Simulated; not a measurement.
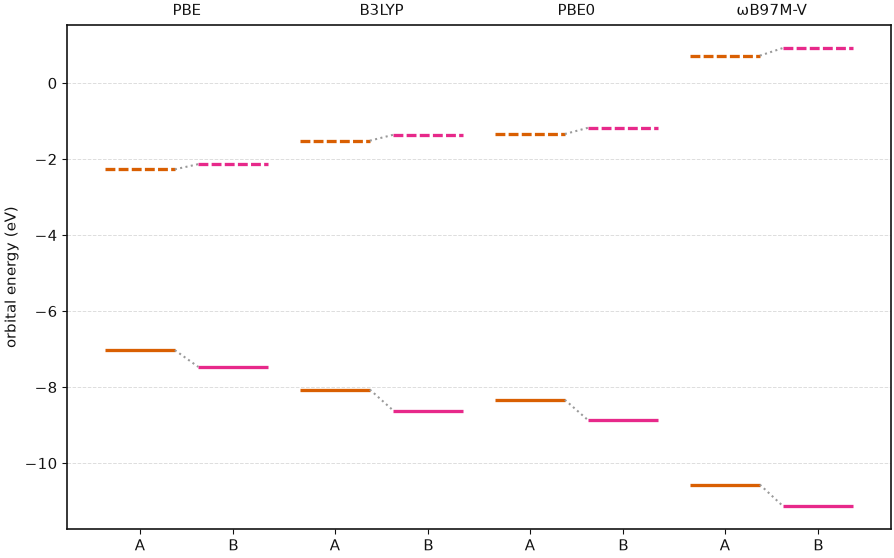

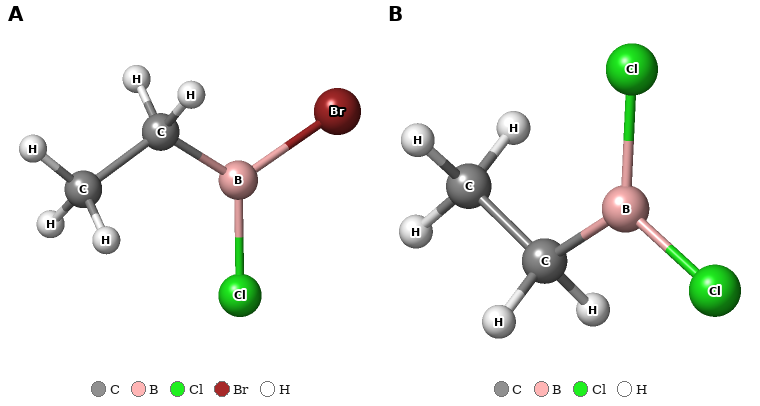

One change: A, C₂H₅BBrCl (SMILES CCB(Cl)Br), becomes B, C₂H₅BCl₂ (SMILES CCB(Cl)Cl). Br on B is replaced by Cl. HOMO (solid) and LUMO (dashed) computed in def2-TZVPP at PBE0-D4/def2-TZVP geometries, both minima by their frequencies, gas phase. Empty levels above zero depend strongly on the basis.

What does the change do to HOMO and LUMO?

PBE: the HOMO falls by 0.44 eV, the LUMO rises by 0.14 eV, and the separation goes from 4.76 to 5.33 eV. B3LYP: the HOMO falls by 0.55 eV, the LUMO rises by 0.16 eV, and the separation goes from 6.55 to 7.26 eV. PBE0: the HOMO falls by 0.54 eV, the LUMO rises by 0.17 eV, and the separation goes from 6.99 to 7.70 eV. ωB97M-V: the HOMO falls by 0.57 eV, the LUMO rises by 0.20 eV, and the separation goes from 11.29 to 12.06 eV.

Do the functionals agree on the effect?

They agree on the direction for both levels; the HOMO shift lies between −0.57 and −0.44 eV and the LUMO shift between 0.14 and 0.20 eV, while the separations themselves differ by up to 6.7 eV between functionals.

Caveats: one conformer of each flexible molecule.
